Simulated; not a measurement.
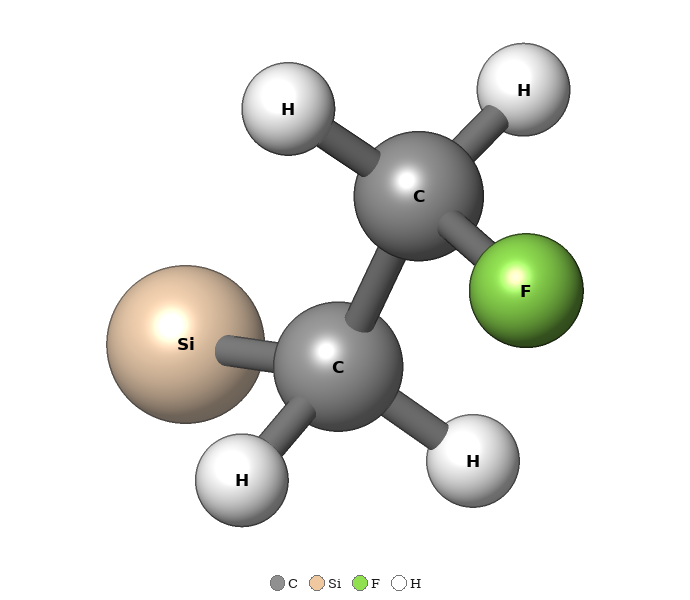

The species has charge +1 and is a spin singlet. The geometry was computed by an optimisation with PBE0-D4/def2-TZVP. No frequency run is at hand to confirm it as a minimum. Properties computed with RKS PBE-D4/def2-TZVPP.

Give the dispersion correction at this level.

Answer. −11.7 kJ/mol.

A run of the PBE-D4/def2-TZVPP calculation behind this (8 atoms in its input) needed 2 s of wall time on 2 threads of Arm Neoverse V1. The host was shared with other jobs. The program was a development build.
